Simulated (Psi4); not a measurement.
# AlBH2OF2: single-point calculation (part 1 of 2)

The run: single-point calculation of AlBH2OF2. Method and program: wB97X-D/def2-SVP, UKS (Psi4 1.11).

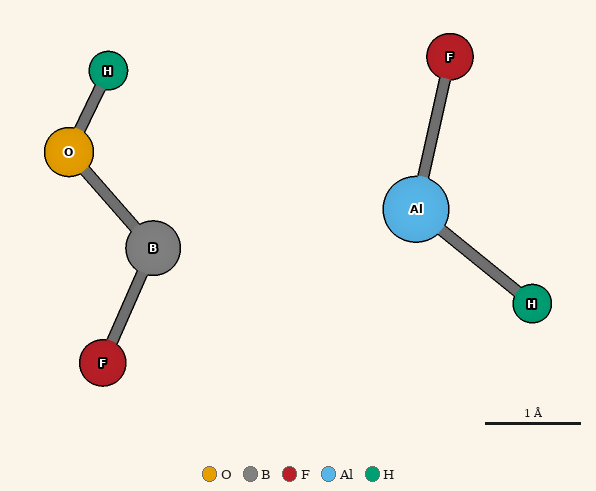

The structure (ball-and-stick view, seen on its broad side). Sticks mark near contacts. Bond lengths as drawn: Al–F 1.66 Å, Al–H 1.58 Å, B–F 1.33 Å, B–O 1.35 Å and H–O 0.96 Å.

### Input file (albf2h2o.inp)
```
memory 1.6 GB

molecule {
  0 1
  O
  B 1 r2
  F 2 r3 1 a3
  Al 2 r4 3 a4 1 d4
  F 4 r5 2 a5 3 d5
  H 1 r6 2 a6 3 d6
  H 4 r7 5 a7 6 d7

  r2 = 1.350512
  r3 = 1.330589
  a3 = 115.49284
  r4 = 2.7984
  a4 = 122.09778
  d4 = -179.9929
  r5 = 1.660507
  a5 = 111.03629
  d5 = -179.84343
  r6 = 0.960501
  a6 = 113.4307
  d6 = -179.99672
  r7 = 1.580058
  a7 = 116.76961
  d7 = 179.92606
  units angstrom
  symmetry c1
}

set globals {
  basis     def2-SVP
  reference uks
  guess_mix true
}

set reference uhf
set stability_analysis follow
set max_attempts 5
energy('scf')
set reference uks
set stability_analysis none
set guess read
set guess_mix false

e, wfn = energy('wb97x-d', return_wfn=True)
print_variables()
```

Hardware: 1 thread of Intel Xeon @ 2.50GHz (Skylake/Cascade Lake), 176 GiB of memory available, shared host.

Launched with:
```bash
psi4 -n 1 albf2h2o.inp albf2h2o.out
```

### What the program printed
```
Psi4 1.11 release

   => Loading Basis Set <=

    Name: DEF2-SVP
    Role: ORBITAL
    Keyword: BASIS

         ---------------------------------------------------------
                                   SCF
                              UHF Reference
                        1 Threads,   1525 MiB Core
         ---------------------------------------------------------

  ==> Geometry <==

    Molecular point group: c1
    Full point group: C1

    Geometry (in Angstrom), charge = 0, multiplicity = 1:

       Center              X                  Y                   Z               Mass
    ------------   -----------------  -----------------  -----------------  -----------------
         O            0.000684592291    -1.220150511816    -1.784430224416    15.994914619570
         B            0.000684592291    -1.220150511816    -0.433918224416    11.009305360000
         F            0.000684592291    -2.421192137802     0.138765020990    18.998403162730
         AL           0.000978358597     1.142371236368     1.065926255209    26.981538530000
         F           -0.003296302564     2.476241124863     0.076958942864    18.998403162730
         H            0.000735043879    -0.338850796975    -2.166363439882     1.007825032230
         H            0.003962025127     1.410898439379     2.622996427789     1.007825032230

  Running in c1 symmetry.

  Rotational constants: A =      0.23543  B =      0.05115  C =      0.04202 [cm^-1]
  Rotational constants: A =   7057.93678  B =   1533.30897  C =   1259.65492 [MHz]
  Nuclear repulsion =  175.236755124963281

  Charge       = 0
  Multiplicity = 1
  Electrons    = 46
  Nalpha       = 23
  Nbeta        = 23

  ==> Algorithm <==

  SCF Algorithm Type is DF.
  DIIS enabled.
  MOM disabled.
  Fractional occupation disabled.
  Guess Type is SAD.
  Energy threshold   = 1.00e-06
  Density threshold  = 1.00e-06
  Integral threshold = 1.00e-12

  ==> Primary Basis <==

  Basis Set: DEF2-SVP
    Blend: DEF2-SVP
    Number of shells: 38
    Number of basis functions: 84
    Number of Cartesian functions: 89
    Spherical Harmonics?: true
    Max angular momentum: 2

   => Loading Basis Set <=

    Name: (DEF2-SVP AUX)
    Role: JKFIT
    Keyword: DF_BASIS_SCF

  ==> Integral Setup <==

  DFHelper Memory: AOs need 0.025 GiB; user supplied 1.118 GiB.
  SCF_SUBTYPE=INCORE selected. In-core MEM_DF algorithm will be used.
  Using in-core AOs.

  ==> MemDFJK: Density-Fitted J/K Matrices <==

    J tasked:                   Yes
    K tasked:                   Yes
    wK tasked:                   No
    Memory [MiB]:              1144
    Algorithm:                 Core
    Schwarz Cutoff:           1E-12
    Mask sparsity (%):      10.0340
    Fitting Condition:        1E-10

   => Auxiliary Basis Set <=

  Basis Set: (DEF2-SVP AUX)
    Blend: DEF2-UNIVERSAL-JKFIT
    Number of shells: 150
    Number of basis functions: 470
    Number of Cartesian functions: 563
    Spherical Harmonics?: true
    Max angular momentum: 4

  Minimum eigenvalue in the overlap matrix is 2.2252305402E-02.
  Reciprocal condition number of the overlap matrix is 5.2950086742E-03.
    Using symmetric orthogonalization.

  ==> Pre-Iterations <==

  SCF Guess: Superposition of Atomic Densities via on-the-fly atomic UHF (no occupation information).

   -------------------------
    Irrep   Nso     Nmo
   -------------------------
     A         84      84
   -------------------------
    Total      84      84
   -------------------------

  ==> Iterations <==

                           Total Energy        Delta E     RMS |[F,P]|

   @DF-UHF iter SAD:  -539.63907198539312   -5.39639e+02   0.00000e+00
  Mixing beta HOMO/LUMO orbitals (23,24)
   @DF-UHF iter   1:  -541.19291567279879   -1.55384e+00   6.85469e-03 DIIS/ADIIS
   @DF-UHF iter   2:  -541.05448017418746    1.38435e-01   5.88868e-03 DIIS/ADIIS
   @DF-UHF iter   3:  -541.24278211724584   -1.88302e-01   4.04338e-03 DIIS/ADIIS
   @DF-UHF iter   4:  -541.29639615838926   -5.36140e-02   7.82620e-04 DIIS/ADIIS
   @DF-UHF iter   5:  -541.31168501763068   -1.52889e-02   4.31553e-04 DIIS/ADIIS
   @DF-UHF iter   6:  -541.31633530901740   -4.65029e-03   2.84984e-04 DIIS/ADIIS
   @DF-UHF iter   7:  -541.31958002862541   -3.24472e-03   1.54116e-04 DIIS/ADIIS
   @DF-UHF iter   8:  -541.32062880837884   -1.04878e-03   7.24363e-05 DIIS
   @DF-UHF iter   9:  -541.32077492164967   -1.46113e-04   3.47151e-05 DIIS
   @DF-UHF iter  10:  -541.32080945459631   -3.45329e-05   1.22668e-05 DIIS
   @DF-UHF iter  11:  -541.32081368021886   -4.22562e-06   2.82506e-06 DIIS
   @DF-UHF iter  12:  -541.32081378491387   -1.04695e-07   1.18194e-06 DIIS
   @DF-UHF iter  13:  -541.32081379613840   -1.12245e-08   4.29942e-07 DIIS
  Energy and wave function converged.

    Wavefunction stable under totally symmetric rotations.
    Lowest totally symmetric eigenvalue: 0.026439
    Lowest UHF->UHF stability eigenvalues:
       A 0.026439

    Stability analysis over.

  ==> Post-Iterations <==

   @Spin Contamination Metric:   1.754704329E-07
   @S^2 Expected:                0.000000000E+00
   @S^2 Observed:                1.754704329E-07
   @S   Expected:                0.000000000E+00
   @S   Observed:                0.000000000E+00

    Orbital Energies [Eh]
    ---------------------

    Alpha Occupied:

       1A    -58.511831     2A    -26.290191     3A    -26.251099
       4A    -20.588951     5A     -7.722627     6A     -4.941086
       7A     -3.260393     8A     -3.258735     9A     -3.255950
      10A     -1.585798    11A     -1.515074    12A     -1.371501
      13A     -0.807542    14A     -0.734684    15A     -0.680862
      16A     -0.677472    17A     -0.661263    18A     -0.630987
      19A     -0.626478    20A     -0.616373    21A     -0.550895
      22A     -0.511327    23A     -0.352407

    Alpha Virtual:

      24A      0.034851    25A      0.088303    26A      0.118751
      27A      0.171929    28A      0.182324    29A      0.184147
      30A      0.279143    31A      0.303310    32A      0.360032
      33A      0.433931    34A      0.453329    35A      0.467682
      36A      0.530962    37A      0.566686    38A      0.597327
      39A      0.646876    40A      0.652341    41A      0.678234
      42A      0.712206    43A      0.749069    44A      0.849608
      45A      0.893482    46A      1.077107    47A      1.183034
      48A      1.253867    49A      1.275377    50A      1.310333
      51A      1.340283    52A      1.370976    53A      1.426602
      54A      1.564724    55A      1.573670    56A      1.594122
      57A      1.594877    58A      1.632326    59A      1.692402
      60A      1.719311    61A      1.742358    62A      1.794065
      63A      1.853401    64A      1.895951    65A      1.989444
      66A      2.037625    67A      2.121787    68A      2.312108
      69A      2.548587    70A      3.188908    71A      3.319078
      72A      3.348826    73A      3.463847    74A      3.480947
      75A      3.483943    76A      3.492439    77A      3.547207
      78A      3.567042    79A      3.688925    80A      3.729389
      81A      3.803012    82A      3.865002    83A      4.142697
      84A      4.227043

    Beta Occupied:

       1A    -58.511828     2A    -26.290193     3A    -26.251098
       4A    -20.588952     5A     -7.722639     6A     -4.941081
       7A     -3.260392     8A     -3.258733     9A     -3.255945
      10A     -1.585802    11A     -1.515071    12A     -1.371506
      13A     -0.807546    14A     -0.734694    15A     -0.680857
      16A     -0.677473    17A     -0.661273    18A     -0.630983
      19A     -0.626478    20A     -0.616383    21A     -0.550892
      22A     -0.511307    23A     -0.352442

    Beta Virtual:

      24A      0.034863    25A      0.088283    26A      0.118760
      27A      0.171912    28A      0.182322    29A      0.184156
      30A      0.279146    31A      0.303305    32A      0.360026
      33A      0.433940    34A      0.453332    35A      0.467681
      36A      0.530968    37A      0.566669    38A      0.597337
      39A      0.646885    40A      0.652351    41A      0.678230
      42A      0.712202    43A      0.749058    44A      0.849601
      45A      0.893491    46A      1.077116    47A      1.183030
      48A      1.253867    49A      1.275354    50A      1.310325
      51A      1.340273    52A      1.370968    53A      1.426596
      54A      1.564720    55A      1.573670    56A      1.594121
      57A      1.594876    58A      1.632326    59A      1.692400
      60A      1.719303    61A      1.742356    62A      1.794076
      63A      1.853410    64A      1.895947    65A      1.989439
      66A      2.037627    67A      2.121778    68A      2.312116
      69A      2.548586    70A      3.188906    71A      3.319079
      72A      3.348822    73A      3.463846    74A      3.480948
      75A      3.483944    76A      3.492438    77A      3.547208
      78A      3.567044    79A      3.688922    80A      3.729387
      81A      3.803009    82A      3.865004    83A      4.142695
      84A      4.227041

    Final Occupation by Irrep:
              A
    DOCC [    23 ]
    SOCC [     0 ]
    NA   [    23 ]
    NB   [    23 ]

  @DF-UHF Final Energy:  -541.32081379613840

   => Energetics <=

    Nuclear Repulsion Energy =            175.2367551249632811
    One-Electron Energy =               -1102.3081133951243373
    Two-Electron Energy =                 385.7505444740226039
    Total Energy =                       -541.3208137961383954

  UHF NO Occupations:
  HONO-2 :   21  A 2.0000000
  HONO-1 :   22  A 2.0000000
  HONO-0 :   23  A 1.9999999
  LUNO+0 :   24  A 0.0000001
  LUNO+1 :   25  A 0.0000000
  LUNO+2 :   26  A 0.0000000
  LUNO+3 :   27  A 0.0000000

Computation Completed

Properties will be evaluated at   0.000000,   0.000000,   0.000000 [a0]

Properties computed using the SCF density matrix

 Multipole Moments:

 ------------------------------------------------------------------------------------
     Multipole            Electronic (a.u.)      Nuclear  (a.u.)        Total (a.u.)
 ------------------------------------------------------------------------------------

 L = 1.  Multiply by 2.5417464519 to convert [e a0] to [Debye]
 Dipole X            :         -0.0032771            0.0053102            0.0020331
 Dipole Y            :         -0.5614441            1.0513641            0.4899201
 Dipole Z            :          0.5339541           -0.3587512            0.1752030
 Magnitude           :                                                    0.5203094

 ------------------------------------------------------------------------------------

	total time  =          4 seconds =       0.07 minutes

   => Loading Basis Set <=

    Name: DEF2-SVP
    Role: ORBITAL
    Keyword: BASIS

   => WB97X-D: Empirical Dispersion <=

    Chai and Head-Gordon Dispersion Correction

        s6 =       1.000000

         ---------------------------------------------------------
                                   SCF
                              UKS Reference
                        1 Threads,   1525 MiB Core
         ---------------------------------------------------------

  ==> Geometry <==

    Molecular point group: c1
    Full point group: C1

    Geometry (in Angstrom), charge = 0, multiplicity = 1:
```

The Psi4 run behind this (7 atoms in its input) took 15 s (wall time) on one thread of Intel Xeon Platinum 8259CL (Skylake/Cascade Lake). The machine was shared with other jobs.
